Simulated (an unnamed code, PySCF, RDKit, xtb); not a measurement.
# C2H4FLiSi: a search for the lowest isomer, part 2 of 3

Only the formula C2H4FLiSi is given. Aim: find the structure of lowest free energy at 298.15 K, then its properties.

xtb, the unnamed code and PySCF; isolated molecules. Earlier steps stand in the parts before.

## (6) The relaxed candidates

```
label     spin  r2SCAN-D4/def2-SVP (kcal/mol)  r2SCAN-D4/def2-SVP, relaxed (kcal/mol)     time                                         note
c887b  singlet                            0.0                                     0.0     37 s                                             
c394a  singlet                            0.7                                     1.2     45 s                                             
c828a  singlet                           10.5                                     7.9     41 s                                             
c032a  singlet                           16.4                                    14.8     96 s                        same minimum as c887c
c887c  singlet                           16.2                                    14.8  1.9 min  rearranged to [F][SiH2][C]12[H][Li]1[CH]2 ‡
c032b  singlet                           15.6                                    15.4     68 s  rearranged to [F][SiH2][C]12[H][Li]1[CH]2 ‡
```

‡ marks the bonded skeleton alone, with all bonds drawn single: no Lewis structure was assigned that passes a check against the bond lengths.

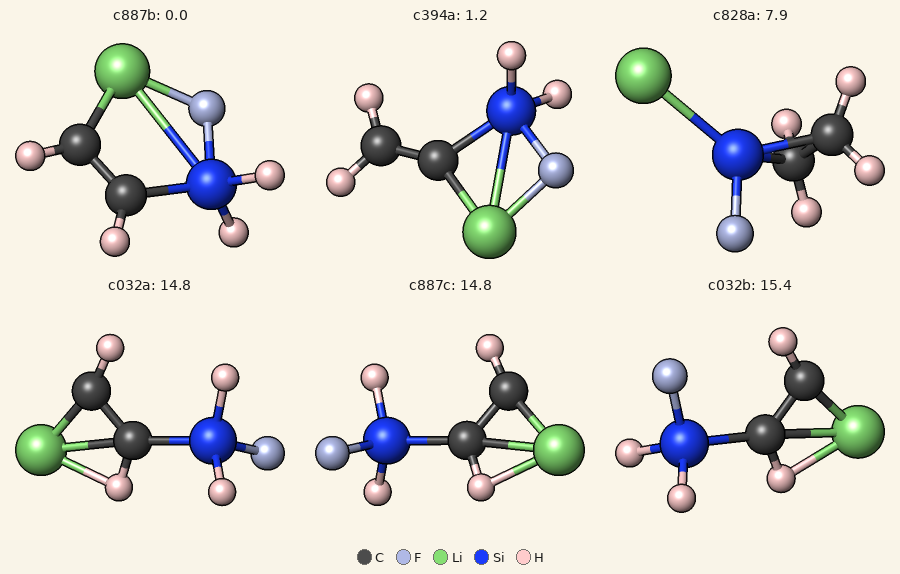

The relaxed structures, with energies at r2SCAN-D4/def2-SVP in kcal/mol.

## (7) Are they minima? Harmonic frequencies

The lowest few in one piece go on as finalists (c887c, c032b drop out). Harmonic vibrations at r2SCAN-D4/def2-SVP test each finalist and give the zero-point energy and the thermal terms. The first, c887b:

The input, input.yaml:

```yaml
crystal:
  periodic: [false, false, false]
  atoms:
    - {symbol: C, position_ang: [0.038177, -0.722115, -1.638714]}
    - {symbol: C, position_ang: [-0.980819, -0.904122, -0.744773]}
    - {symbol: F, position_ang: [0.618759, 0.834382, 0.738177]}
    - {symbol: Li, position_ang: [1.419050, 0.517827, -0.876787]}
    - {symbol: Si, position_ang: [-0.850149, -0.015335, 0.860413]}
    - {symbol: H, position_ang: [-0.131696, -1.297001, -2.571766]}
    - {symbol: H, position_ang: [-1.865550, -1.546634, -0.931376]}
    - {symbol: H, position_ang: [-0.679958, -0.824861, 2.105635]}
    - {symbol: H, position_ang: [-1.847728, 1.057456, 1.158456]}
basis:
  gaussian:
    orbitals: def2-SVP
magnetization:
  spin_polarized: false
  initial_magnetization: 0
phonons: {}
scf:
  lower_state_search: "off"
hamiltonian:
  xc: r2scan
  dispersion: d4
```

Run with:

```console
dft run input.yaml --threads 1 --pin off --max-ram 2610MiB --events-out events.jsonl --progress --plain --runs-dir runs
```

Standard output, shortened:

```text
Warning: RAYON_NUM_THREADS=1 ignored (pool sized by the plan → 1); use --threads N
Functional definition: r2SCAN
  name "r2SCAN"
[...]
1028 factors; their error is unknown
[...]
mean field -12929.34108892 eV, -475.1445211957 hartree, gradient 2.9e-6 eV, S^2 0.000000; 0 other end points of the search recorded, 0 dependent functions left out
[...]
reference -12929.34111245 eV, -475.1445220604 hartree; 21, 21 occupied and 68, 68 virtual orbitals, 1028 factors
[...]
Atom 7 at    -0.679958    -0.824861     2.105635 Å, force    -0.000023     0.000064    -0.000240 eV/Å
Atom 8 at    -1.847728     1.057456     1.158456 Å, force     0.000178    -0.000127    -0.000126 eV/Å
Dipole moment:     0.513084     0.387620     0.137843 e Å
Vibrations: 122.89 220.65 290.04 380.05 476.62 480.95 619.56 675.24 685.83 726.01 730.93 906.74 982.59 1048.21 1092.96 1286.03 1486.31 2209.21 2213.50 2983.33 3021.51 cm⁻¹, zero-point energy 1.403448 eV
Checks for a lower state left out: stability, starts, cluster_reference, orbital_swaps, neighbouring_geometries, increment
```

It took 3 min on 1 thread of Arm Neoverse V1, shared host.

## (8) Zero-point energy and free-energy terms

At 298.15 K and 1 atm, ideal gas, rigid rotor and harmonic oscillator:

```
label                     SMILES     spin  point group  lowest mode (cm⁻¹)  zero-point (kcal/mol)  G − E (kcal/mol)
c887b  [Li]1[CH][CH][SiH2][F]1 ‡  singlet           Cs                 123                   32.4              14.1
c394a  [CH2][C]1[Li][F][SiH2]1 ‡  singlet           Cs                  88                   32.2              13.7
c828a            [Li][Si]1(F)CC1  singlet           Cs                  92                   35.2              16.3
```

‡ marks the bonded skeleton alone, with all bonds drawn single: no Lewis structure was assigned that passes a check against the bond lengths.

## (9) Last filter: a higher level

Each finalist gets a single point at CCSD(T)/def2-SVP + MP2/def2-TZVPP - MP2/def2-SVP.

c887b, CCSD(T)/def2-SVP:

The input, input.yaml:

```yaml
crystal:
  periodic: [false, false, false]
  atoms:
    - symbol: C
      position_ang: [0.038177, -0.722115, -1.638714]
    - symbol: C
      position_ang: [-0.980819, -0.904122, -0.744773]
    - symbol: F
      position_ang: [0.618759, 0.834382, 0.738177]
    - symbol: Li
      position_ang: [1.419050, 0.517827, -0.876787]
    - symbol: Si
      position_ang: [-0.850149, -0.015335, 0.860413]
    - symbol: H
      position_ang: [-0.131696, -1.297001, -2.571766]
    - symbol: H
      position_ang: [-1.865550, -1.546634, -0.931376]
    - symbol: H
      position_ang: [-0.679958, -0.824861, 2.105635]
    - symbol: H
      position_ang: [-1.847728, 1.057456, 1.158456]
basis:
  gaussian:
    orbitals: def2-SVP
correlation:
  method: ccsd_t
  frozen_orbitals: {Si: 5, C: 1, Li: 0, H: 0, F: 1}
```

Run with:

```console
dft run input.yaml --threads 1 --pin off --max-ram 2610MiB --events-out events.jsonl --progress --plain --runs-dir runs
```

Standard output, shortened:

```text
Warning: RAYON_NUM_THREADS=1 ignored (pool sized by the plan → 1); use --threads N
Functional definition: HF
  name "HF"
[...]
922 factors; integrals over basis functions are off by at most 1.1e-3 eV
[...]
mean field -12889.58702686 eV, -473.6835863611 hartree, gradient 1.3e-6 eV, S^2 0.000000; 0 other end points of the search recorded, 0 dependent functions left out
8 core orbitals not correlated: weight in the atoms' cores, before any rotation towards them, 1.000 or more for the frozen orbitals, at most 0.000 for the correlated occupied ones
reference -12889.58702686 eV, -473.6835863611 hartree; 13, 13 occupied and 68, 68 virtual orbitals, 922 factors
second order -15.04675485 eV of doubles, -0.00000000 eV of singles
cycle   1  -15.57108538 eV  change   -5.2e-1 eV  update   9.6e-2
[...]
cycle  10  -16.10569775 eV  change    2.1e-5 eV  update   1.9e-5
perturbative correction -0.46483081 eV, -0.0170822172 hartree
Total energy: -12906.15755542 eV, -474.2925420539 hartree
```

Wall time 8.4 s (1 thread of Arm Neoverse V1, shared host).

## (10) c887b at MP2/def2-TZVPP

The input, input.yaml:

```yaml
crystal:
  periodic: [false, false, false]
  atoms:
    - {symbol: C, position_ang: [0.038177, -0.722115, -1.638714]}
    - {symbol: C, position_ang: [-0.980819, -0.904122, -0.744773]}
    - {symbol: F, position_ang: [0.618759, 0.834382, 0.738177]}
    - {symbol: Li, position_ang: [1.419050, 0.517827, -0.876787]}
    - {symbol: Si, position_ang: [-0.850149, -0.015335, 0.860413]}
    - {symbol: H, position_ang: [-0.131696, -1.297001, -2.571766]}
    - {symbol: H, position_ang: [-1.865550, -1.546634, -0.931376]}
    - {symbol: H, position_ang: [-0.679958, -0.824861, 2.105635]}
    - {symbol: H, position_ang: [-1.847728, 1.057456, 1.158456]}
basis:
  gaussian:
    orbitals: def2-TZVPP
correlation:
  method: mp2
  frozen_orbitals: {Si: 5, C: 1, Li: 0, H: 0, F: 1}
```

Run with:

```console
dft run input.yaml --threads 1 --pin off --max-ram 2610MiB --events-out events.jsonl --progress --plain --runs-dir runs
```

Standard output, shortened:

```text
Warning: RAYON_NUM_THREADS=1 ignored (pool sized by the plan → 1); use --threads N
[... 2 set-up lines as earlier in the session ...]
[...]
1287 factors; integrals over basis functions are off by at most 8.9e-4 eV
[...]
mean field -12898.33801333 eV, -474.0051791823 hartree, gradient 2.4e-6 eV, S^2 0.000000; 0 other end points of the search recorded, 0 dependent functions left out
8 core orbitals not correlated: weight in the atoms' cores, before any rotation towards them, 1.000 or more for the frozen orbitals, at most 0.000 for the correlated occupied ones
reference -12898.33801333 eV, -474.0051791823 hartree; 13, 13 occupied and 189, 189 virtual orbitals, 1287 factors
second order -19.98154318 eV of doubles, -0.00000000 eV of singles
Total energy: -12918.31955651 eV, -474.7394873502 hartree
```

It took 7.2 s on 1 thread of Arm Neoverse V1, shared host.

## (11) c394a at CCSD(T)/def2-SVP

The input, input.yaml:

```yaml
crystal:
  periodic: [false, false, false]
  atoms:
    - {symbol: C, position_ang: [-0.872199, -0.342649, -0.714357]}
    - {symbol: C, position_ang: [-1.217354, -1.520648, -1.266635]}
    - {symbol: F, position_ang: [0.027954, 1.755746, 0.631253]}
    - {symbol: Li, position_ang: [-1.119598, 1.688760, -0.807478]}
    - {symbol: Si, position_ang: [0.219233, 0.033435, 0.684847]}
    - {symbol: H, position_ang: [-0.866234, -2.514283, -0.932327]}
    - {symbol: H, position_ang: [-1.904997, -1.576078, -2.129013]}
    - {symbol: H, position_ang: [1.706595, -0.096965, 0.566847]}
    - {symbol: H, position_ang: [-0.193228, -0.260337, 2.094381]}
basis:
  gaussian:
    orbitals: def2-SVP
correlation:
  method: ccsd_t
  frozen_orbitals: {Si: 5, C: 1, Li: 0, H: 0, F: 1}
```

Run with:

```console
dft run input.yaml --threads 1 --pin off --max-ram 2610MiB --events-out events.jsonl --progress --plain --runs-dir runs
```

Standard output, shortened:

```text
Warning: RAYON_NUM_THREADS=1 ignored (pool sized by the plan → 1); use --threads N
[... 2 set-up lines as earlier in the session ...]
[...]
920 factors; integrals over basis functions are off by at most 1.1e-3 eV
[...]
mean field -12889.35009291 eV, -473.6748791991 hartree, gradient 1.1e-6 eV, S^2 0.000000; 0 other end points of the search recorded, 0 dependent functions left out; unrestricted orbitals would lower it
8 core orbitals not correlated: weight in the atoms' cores, before any rotation towards them, 1.000 or more for the frozen orbitals, at most 0.000 for the correlated occupied ones
reference -12889.35009291 eV, -473.6748791991 hartree; 13, 13 occupied and 68, 68 virtual orbitals, 920 factors
second order -15.20423425 eV of doubles, -0.00000000 eV of singles
cycle   1  -15.68050028 eV  change   -4.8e-1 eV  update   9.9e-2
[...]
cycle  10  -16.23432658 eV  change    1.6e-5 eV  update   1.4e-5
perturbative correction -0.48632691 eV, -0.0178721842 hartree
Total energy: -12906.07074640 eV, -474.2893518812 hartree
```

Run time: 8.4 s. Hardware: 1 thread of Arm Neoverse V1, shared host.

For c394a the log finds that unrestricted Hartree-Fock orbitals lie lower, a sign to watch the closed-shell reference there.

## (12) Free energies and the winner

Energies in kcal/mol from c887b; G adds the thermal terms to the CCSD(T)/def2-SVP + MP2/def2-TZVPP - MP2/def2-SVP energy. The columns left of the relaxed level are at the tight-binding geometries.

```
label                     SMILES     spin  GFN2-xTB  HF/STO-3G  r2SCAN-D4/def2-SVP  r2SCAN-D4/def2-SVP, relaxed  HF/def2-SVP  MP2/def2-SVP  CCSD(T)/def2-SVP + MP2/def2-TZVPP - MP2/def2-SVP    G  share at equilibrium     T1
c887b  [Li]1[CH][CH][SiH2][F]1 ‡  singlet       0.0        0.0                 0.0                          0.0          0.0           0.0                                               0.0  0.0                86.1 %  0.014
c394a  [CH2][C]1[Li][F][SiH2]1 ‡  singlet       2.1       14.9                 0.7                          1.2          5.5           1.8                                               1.5  1.1                13.9 %  0.014
c828a            [Li][Si]1(F)CC1  singlet       5.9       35.6                10.5                          7.9         19.1          11.2                                               7.6  9.7               < 0.1 %  0.012
```

‡ marks the bonded skeleton alone, with all bonds drawn single: no Lewis structure was assigned that passes a check against the bond lengths.

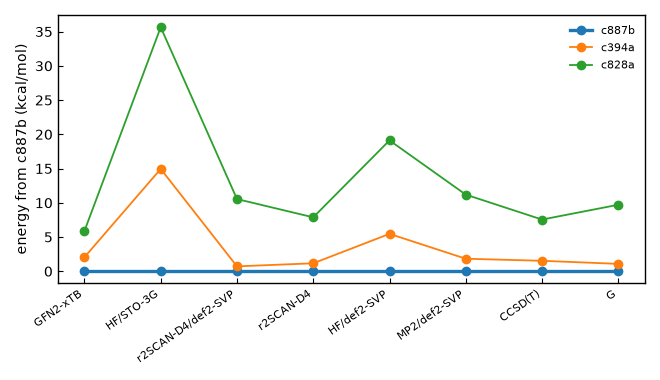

The finalists at each level, measured from c887b.

Lowest found: c887b, `[Li]1[CH][CH][SiH2][F]1` ‡, a singlet of point group Cs. Bond lengths: C1–C2 1.368 Å, C1–Li4 2.006 Å, F3–Li4 1.830 Å, C2–Si5 1.839 Å, F3–Si5 1.701 Å, C1–H6 1.109 Å, C2–H7 1.109 Å, Si5–H8 1.495 Å, Si5–H9 1.495 Å. Some angles: C1–C2–Si5 116.9°, C2–C1–Li4 110.3°, C1–Li4–F3 98.1°, Li4–F3–Si5 110.8°, C2–Si5–F3 103.9°, C1–C2–H7 124.2°, Si5–C2–H7 118.9°, C2–C1–H6 111.5°, Li4–C1–H6 138.2°, C2–Si5–H8 118.2°.

```xyz
9

C     0.0382   -0.7221   -1.6387
C    -0.9808   -0.9041   -0.7448
F     0.6188    0.8344    0.7382
Li    1.4190    0.5178   -0.8768
Si   -0.8501   -0.0153    0.8604
H    -0.1317   -1.2970   -2.5718
H    -1.8656   -1.5466   -0.9314
H    -0.6800   -0.8249    2.1056
H    -1.8477    1.0575    1.1585
```

‡ marks the bonded skeleton alone, with all bonds drawn single: no Lewis structure was assigned that passes a check against the bond lengths.

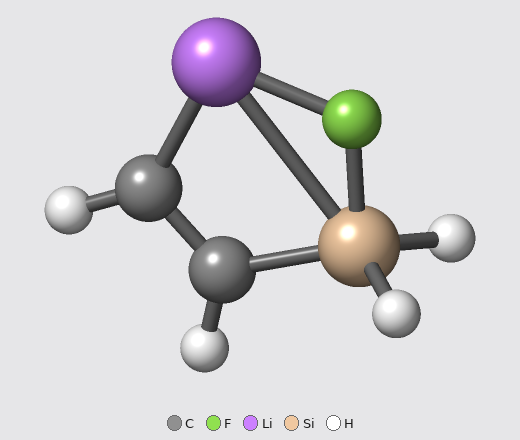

The lowest structure found, seen from a chosen angle (carbon grey, fluorine green, lithium purple, silicon light orange, hydrogen white).

## (13) Density, orbitals and dipole (PBE0/def2-TZVPD)

The input, input.yaml:

```yaml
crystal:
  periodic: [false, false, false]
  atoms:
    - {symbol: C, position_ang: [0.038177, -0.722115, -1.638714]}
    - {symbol: C, position_ang: [-0.980819, -0.904122, -0.744773]}
    - {symbol: F, position_ang: [0.618759, 0.834382, 0.738177]}
    - {symbol: Li, position_ang: [1.419050, 0.517827, -0.876787]}
    - {symbol: Si, position_ang: [-0.850149, -0.015335, 0.860413]}
    - {symbol: H, position_ang: [-0.131696, -1.297001, -2.571766]}
    - {symbol: H, position_ang: [-1.865550, -1.546634, -0.931376]}
    - {symbol: H, position_ang: [-0.679958, -0.824861, 2.105635]}
    - {symbol: H, position_ang: [-1.847728, 1.057456, 1.158456]}
basis:
  gaussian:
    orbitals: def2-TZVPD
hamiltonian:
  xc: {name: PBE0}
output: {forces: true, orbitals: {seedname: orbitals}}
```

Run with:

```console
dft run input.yaml --threads 1 --pin off --max-ram 2610MiB --events-out events.jsonl --progress --plain --runs-dir runs
```

Standard output, shortened:

```text
Warning: RAYON_NUM_THREADS=1 ignored (pool sized by the plan → 1); use --threads N
Functional definition: PBE0
  name "PBE0"
[...]
1210 factors; their error is unknown
[...]
mean field -12932.22394343 eV, -475.2504641447 hartree, gradient 1.9e-5 eV, S^2 0.000000; 0 other end points of the search recorded, 0 dependent functions left out
[...]
reference -12932.22399333 eV, -475.2504659785 hartree; 21, 21 occupied and 189, 189 virtual orbitals, 1210 factors
[...]
Atom 4 at    -0.850149    -0.015335     0.860413 Å, force     0.482142     0.211472    -0.174058 eV/Å
Atom 5 at    -0.131696    -1.297001    -2.571766 Å, force     0.085094     0.180803     0.254421 eV/Å
Atom 6 at    -1.865550    -1.546634    -0.931376 Å, force     0.318844     0.225150     0.054634 eV/Å
Atom 7 at    -0.679958    -0.824861     2.105635 Å, force     0.011010     0.067653    -0.119991 eV/Å
Atom 8 at    -1.847728     1.057456     1.158456 Å, force     0.102861    -0.080269    -0.045536 eV/Å
Dipole moment:     0.510928     0.384035     0.133378 e Å
```

Wall time 13 s (1 thread of Arm Neoverse V1, shared host).

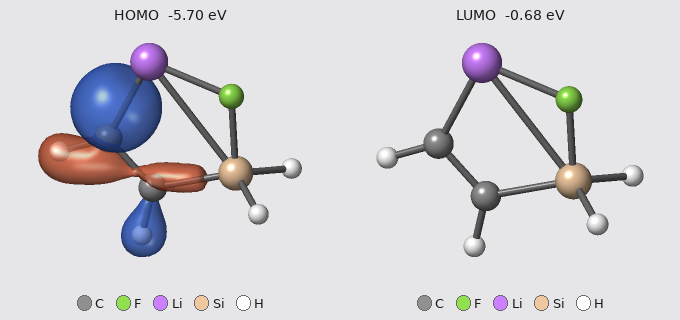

Frontier orbitals of this run, surfaces at ±0.2 Å^-3/2.

(Part 2 of 3 ends here.)
